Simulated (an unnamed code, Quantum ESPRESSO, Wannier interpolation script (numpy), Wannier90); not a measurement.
# 1 ML V on Ir(111), fcc site, 1 substrate layers: Hall conductivities by two programs, part 2 of 2

Aim: run one cell of 1 ML V on Ir(111), fcc site, 1 substrate layers through two programs and see how far the Hall conductivities agree, and at what cost.

unnamed code, and Quantum ESPRESSO with Wannier90; PBE, plane waves, spinors with spin–orbit coupling; Wannier interpolation.

So far. Step 4 (Berry-phase sums): On the meshes from coarse to fine the spin Hall component z:xy at 100 K reads -0.446, -0.468 and -0.292 (hbar/e) e²/h. The last step changes it by about 60 %, so the sum is not converged. Step 5 (The state with spin–orbit coupling, Quantum ESPRESSO): The run ends ferromagnetic; some typed moments changed sign, turned or fell under 0.15 μB.

### Step 8. Wannier90

Level of this step: PBE plane-wave DFT on spinors with spin-orbit coupling, PseudoDojo norm-conserving fully relativistic potentials; Wannier functions (Wannier90).

Wannier90 first disentangles the subspace, then fixes the gauge.

The input, w.win:

```
num_wann = 36
num_bands = 160
exclude_bands = 1-16
dis_win_max = 42.08
dis_froz_max = 5.43
dis_num_iter = 200
dis_conv_tol = 1e-7
dis_mix_ratio = 0.8
num_iter = 200
conv_tol = 1e-6
conv_window = 4
num_print_cycles = 50
guiding_centres = true
spinors = true
spn_formatted = true
write_u_matrices = true
begin projections
f=0.000000,0.000000,0.432256:s;p;d
f=0.666667,0.333333,0.567744:s;p;d
end projections
begin unit_cell_cart
ang
 2.70906800 0.00000000 0.00000000
 -1.35453400 2.34612100 0.00000000
 0.00000000 0.00000000 16.19412000
end unit_cell_cart
begin atoms_frac
Ir 0.00000000 0.00000000 0.43225600
V 0.66666700 0.33333300 0.56774400
end atoms_frac
mp_grid = 6 6 1
begin kpoints
 0.0000000000 0.0000000000 0.0000000000
 0.0000000000 0.1666666667 0.0000000000
 0.0000000000 0.3333333333 0.0000000000
 ... (the rest of the uniform mesh)
end kpoints
```

The run is started by

```bash
> OMP_NUM_THREADS=1 mpirun -n 2 wannier90.x w > wannier90.out
```

What it wrote:

```text
[excerpt: banners, tables of k-points and intermediate centres left out]
                                    SYSTEM
                                    ------
                              Lattice Vectors (Ang)
                    a_1     2.709068   0.000000   0.000000
                    a_2    -1.354534   2.346121   0.000000
                    a_3     0.000000   0.000000  16.194120
                   Unit Cell Volume:     102.92661  (Ang^3)
                        Reciprocal-Space Vectors (Ang^-1)
                    b_1     2.319316   1.339058  -0.000000
[...]
 All done: wannier90 exiting
```

Hardware: 2 MPI ranks of Arm Neoverse V2, shared host.

Wannier90's subspace iteration was stopped at its cap, which is common practice; the check of the interpolation is the first test of the model.

Numbers from this step:

* gauge-invariant spread: 28.63 Å²
* diagonal spread: 0.02374 Å²
* off-diagonal spread: 4.921 Å²
* total spread: 33.57 Å²

Interpolated by postw90 (geninterp) along a path through the zone, the model misses the run's bands near the Fermi energy by 6.3 meV r.m.s. (51 meV at most).

### Step 9. Sums over the zone

The same sums are made on Wannier90's model.

A script takes Wannier90's subspace and gauge as they are, with no iterations of its own, and reads the exact spin matrices. Pairs of states closer than 0.02 eV are damped in the spin and orbital sums (the key broadening serves the optics alone). Meshes are rounded to multiples of the Wannier mesh, and the results are averaged over the point group, which imposes its zeros and equalities. The key l_leaves_out drops the listed p shells from the orbital operator. The cell holds 16.2 Å along the normal, vacuum included. Logs give S/cm of that cell; tables and results give the sheet's conductance, and components with a current or field along the normal have no meaning. The axis is that of the majority spin, which the programs print as a positive magnetization.

The input, berry.in:

```
seed = w
model = wannier90
reduce_mesh = true
fermi_energy = 2.42881
temperature = 100
threads = 2
electrons = 14
moments = -0.000 -0.000 -0.084  -0.000 0.000 0.908
meshes = 54 54 1  114 114 1  168 168 1
outer_window = -5.99 42.08
frozen_window = -5.99 5.43
l_leaves_out = 2 5  # p shells of the metals
broadening = 0.2
plane = -0.5 -0.5 -0.0  1 0 0  0 1 0
plane_points = 61
node_window = 0.2
node_mesh = 14
```

The run is started by

```bash
> python berry.py berry.in
```

What it wrote:

```text
Wannier interpolation of Berry-phase quantities

 bands 160, functions 36, k-points 36 (6 6 1), neighbours 8
 states in the outer window: 126 to 159; frozen: 20 to 26
 subspace: Omega_I = 28.6289 A^2 [...]; least singular value of the projections 1.02e-02; [...]; share on the trial orbitals 0.9331
 total spread 33.5733 A^2
   n      centre (A)                     spread (A^2)
   1    0.4713    0.3014    7.4980     1.1335
   2    0.4672    0.2981    7.5175     1.1399
   3    0.2619    0.4121    6.3960     1.1961
   4    0.2959    0.3915    6.4026     1.2041
   5   -0.4850    0.2887    7.4959     1.1334
   6   -0.4809    0.2815    7.5184     1.1387
[...]
sums are averaged over 6 operations of the point group (3 with time reversal)
 Fermi level of the model for 14 electrons at 100 K: 2.4456 eV (+17 meV from the typed one)
 model ready after 5 s

 anomalous Hall conductivity at the Fermi level (S/cm)
   mesh            T = 0: yz          zx          xy    |  T: yz          zx          xy       seconds   points summed
   54   54    1          0.0         0.0        78.4  |         0.0         0.0      -518.9       3.5      2916
  114  114    1          0.0         0.0      -170.0  |         0.0         0.0      -237.5       3.0      2520
  168  168    1          0.0         0.0         0.7  |         0.0         0.0       -45.9       6.2      5220
 mesh 54 54 1: spin Hall z:xy x:yz y:zx     -82.6      12.6      -1.5; orbital    1233.6    -246.7     290.2; Nernst   0.000   0.000   6.835
 mesh 114 114 1: spin Hall z:xy x:yz y:zx     -59.6      19.5     -26.7; orbital    1291.3    -249.4     169.9; Nernst   0.000   0.000   4.038
 mesh 168 168 1: spin Hall z:xy x:yz y:zx     -23.9      18.3     -31.8; orbital    1292.6    -248.2     194.8; Nernst   0.000   0.000   0.286
 largest part removed by the averaging on the shifted mesh 54 54 1 (noise of model and mesh): ahc 37, shc 222, ohc 140

 at the Fermi level, T = 100 K: states below 14.001, density of states 2.232 /eV a cell
 anomalous Nernst conductivity yz zx xy (A/(m K)):     0.000     0.000     0.286
 plasma energies xx yy zz (eV):    2.933    2.933    0.000
 spin moment of the model (muB):    0.000    0.000    1.201
 orbital moment about the atoms (muB):   0.0000   0.0000  -0.0397
 spin Hall conductivity ((hbar/e) S/cm); rows current, columns field
   x       183.1        0.0        0.0
             0.0     -183.1       18.3
             0.0       31.8        0.0
   y         0.0     -183.1      -18.3
          -183.1        0.0        0.0
           -31.8        0.0        0.0
   z         0.0      -23.9        0.0
            23.9        0.0        0.0
             0.0        0.0        0.0
 orbital (atom-centred) Hall conductivity ((hbar/e) S/cm); rows current, columns field
   x       200.7        0.0        0.0
             0.0     -200.7     -248.2
             0.0     -194.8        0.0
   y         0.0     -200.7      248.2
          -200.7        0.0        0.0
           194.8        0.0        0.0
   z         0.0     1292.6        0.0
         -1292.6        0.0        0.0
             0.0        0.0        0.0
 Berry curvature dipole D_ab:   0.0000  -0.1739   0.0000   0.1739   0.0000   0.0000   0.0000   0.0000   0.0000

[...]
curvature map on 61 x 61 points: largest |Omega| x y z (A^2)       57.8       66.1      485.9

 touching points of neighbouring bands within 0.2 eV: 0 found (1 s; the search isn't exhaustive)
    k (fractional)              lower band  E-EF (eV)  Chern number

 done after 21 s
```

Run time: 21 s. Hardware: 2 threads; peak memory 0.59 GiB.

The model follows the run's bands within 1.5 eV of the Fermi energy to 6.3 meV r.m.s. and 51 meV at worst, inside the 50 and 400 meV that were set as limits.

On the meshes from coarse to fine the Hall conductance at 100 K reads -2.169, -0.993 and -0.192 e²/h. The last step changes it by about 417 %, so the sum is not converged.

On the meshes from coarse to fine the spin Hall component z:xy at 100 K reads -0.345, -0.249 and -0.100 (hbar/e) e²/h. The value is small, and the last step changes it by about 0.1.

### Step 10. Side by side

Potentials: norm-conserving in the unnamed code, norm-conserving in Quantum ESPRESSO (the same PseudoDojo files). Cutoffs 910 and 966 eV, self-consistent meshes 9×9×1 and 12×12×1, smearing 0.05 and 0.05 eV.

```tsv
quantity	unnamed code	Quantum ESPRESSO
Hall conductivity, xy (e²/h)	-0.096	-0.192
spin Hall conductivity ((hbar/e) e²/h)	-0.292	-0.1
miss along the path near the Fermi energy, r.m.s. (eV)	0.005249	0.0063
```

The runs together. The anomalous Hall conductivity by shift of the Fermi energy, zero at the neutral filling:

```tsv
shift of the Fermi energy (eV)	unnamed code (e²/h)	Quantum ESPRESSO (e²/h)
-1.4	-2.01	-1.83
-1.2	1.88	1.45
-1.0	-0.386	-0.76
-0.8	0.67	0.757
-0.6	0.206	-0.0990
-0.4	2.71	2.33
-0.2	1.68	1.69
0.0	-0.0960	-0.192
0.2	0.087	0.115
0.4	-0.247	-0.147
0.6	-1.23	-1.26
0.8	-0.414	-0.871
1.0	-1.25	-1.24
1.2	-2.87	-2.53
1.4	-2.14	-2.29
```

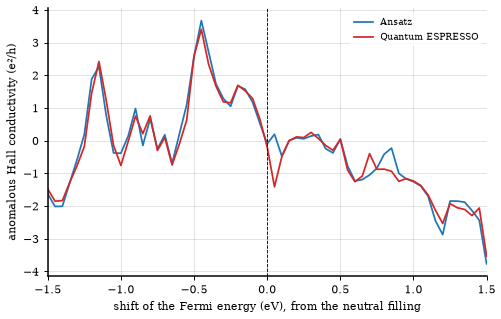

Anomalous Hall conductivity against shift of the Fermi energy.

### Step 11. What came out

| Quantity | Value |
| --- | --- |
| Hall conductivity, xy, the unnamed code | -0.096 e²/h |
| Hall conductivity, xy, Quantum ESPRESSO | -0.192 e²/h |
| spin Hall conductivity, the unnamed code | -0.292 (hbar/e) e²/h |
| spin Hall conductivity, Quantum ESPRESSO | -0.1 (hbar/e) e²/h |

What this shows: The Hall conductivities, -0.096 and -0.192, differ by 50 % of the larger, which lies inside the last mesh step of the sums (1.2), so no difference between the programs is shown. The spin Hall conductivities, -0.292 and -0.1, differ by 66 % of the larger, more than the last mesh step of either sum. The cause can lie in the models or in the self-consistent states themselves; these runs don't tell which. In doubt for the unnamed code: the Hall value (not converged in the mesh; on the coarsest mesh the averaging over the point group removed a part that isn't small against it) and the spin Hall value (not converged in the mesh; on the coarsest mesh the averaging over the point group removed a part that isn't small against it). A shift of the Fermi energy by ±0.1 eV moves the largest component of the unnamed-code model between -0.472 and 1.18 e²/h, so doping, disorder or another functional can change it much. In doubt for Quantum ESPRESSO: the Hall value (not converged in the mesh; on the coarsest mesh the averaging over the point group removed a part that isn't small against it) and the spin Hall value (not converged in the mesh; on the coarsest mesh the averaging over the point group removed a part that isn't small against it). Over the scan the two curves (xy) lie furthest apart at a shift of 0.05 eV (0.195 against -1.41), which is 43 % of the larger curve's peak; it is a single point of the scan and may be an artefact of the mesh. Both models are summed by one script on like meshes, so this tests the states and the Wannier functions, not the sum. The spin operators differ too: projected for the unnamed code, exact for Quantum ESPRESSO. The self-consistent runs give net moments of 1.19 and 1.16 μB a cell. In the results only the spin Hall component with the spin along the moments is given; where spin–orbit splittings are small, it also hangs on the damping of close pairs (0.02 eV here). Only the intrinsic part is computed; wherever there are carriers, scattering adds side-jump and skew parts of either sign. The typed pattern was not held in full, so the values belong to the state that it reached, which need be neither the lowest nor the measured one. The atoms were not relaxed.

[Logs and program files are shortened in this print: banners, set-up blocks, solver, clock and traceback lines can be left out without a mark of their own.]

[Logs are printed without paths, hosts, clocks, repeated set-up lines and the standing remarks that a program may print on its own settings, such as how far it seeks lower states.]

[Hosts, paths, dates, database ids (printed as entryN), source tags and the programs' standing remarks are cut or masked in the printed files.]

[Where a cell is said to come from a database of computed structures, the database is the Materials Project.]

[Lattice constants of own cells that a recipe calls measured were typed without a cited source.]

[This study's Quantum ESPRESSO runs used version 7.5.]
